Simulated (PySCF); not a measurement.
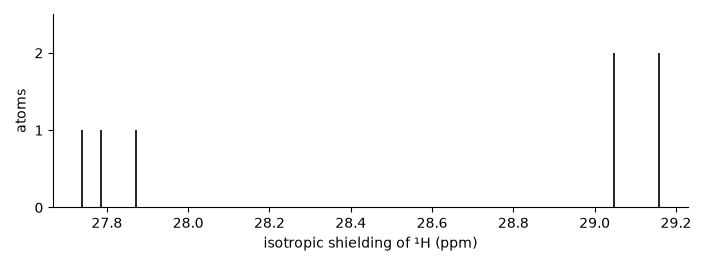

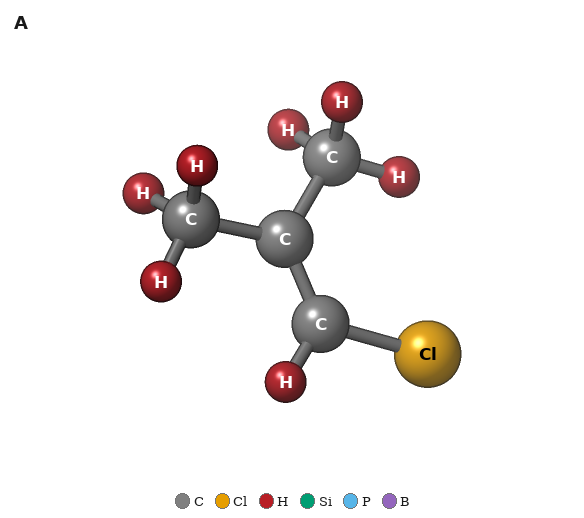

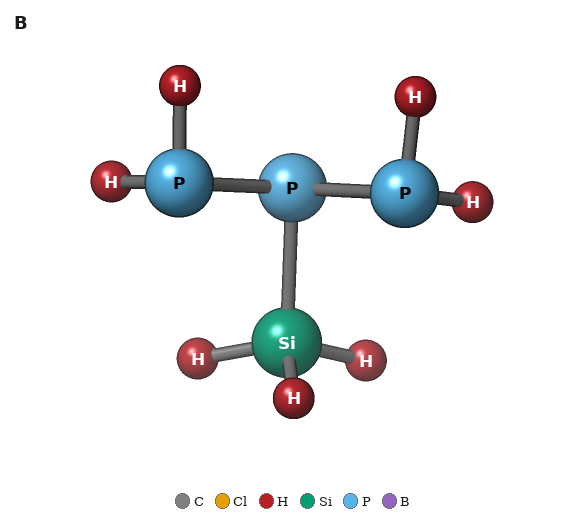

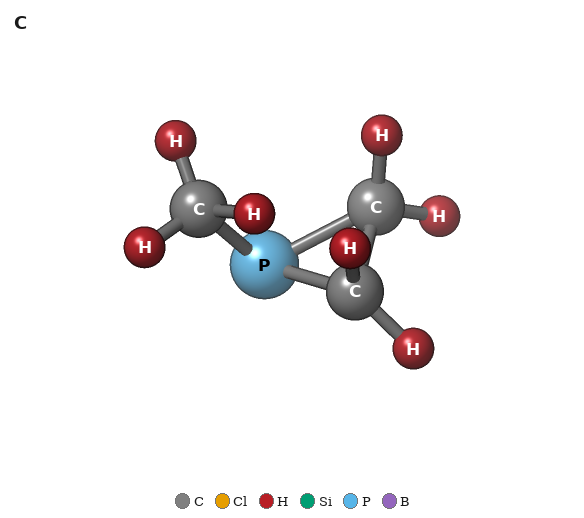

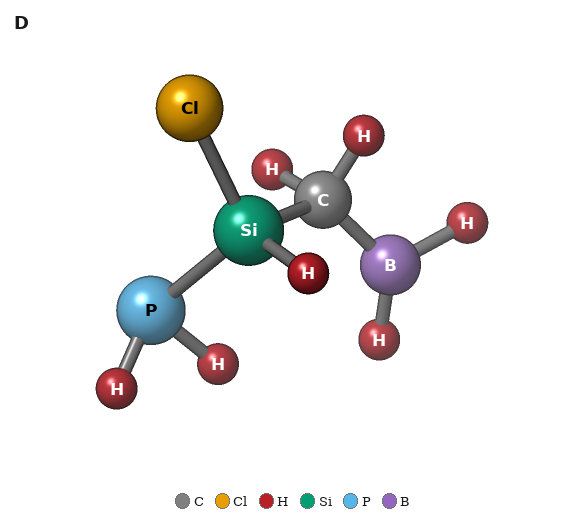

The sticks are computed shieldings of one of the molecules, for one fixed geometry (GFN2-xTB) with near-equal lines merged to their mean. Low shielding means a high chemical shift. Method: GIAO PBE0/pcSseg-1 NMR shielding, non-relativistic, gas phase (PySCF 2.14.0).

> Which molecule gives this pattern?

B, `[SiH3]P(P)P`. Its 7 H atoms give lines at 27.74, 27.79, 27.87, 29.05 (2 atoms), 29.16 (2 atoms) ppm.

The geometry is semi-empirical. Around P, Si such bond lengths and angles can be off by a tenth of an ångström or more and by several degrees, and values that hang on the shape move with them.

Time and hardware: 4 timed runs behind this (PBE0/pcSseg-1 NMR shielding; inputs of 11 to 12 atoms) took 6.1 to 15 s of wall time each, on one thread of Arm Neoverse N1 or Arm Neoverse V1 (where recorded). Some hosts were shared with other jobs, which can slow a run.
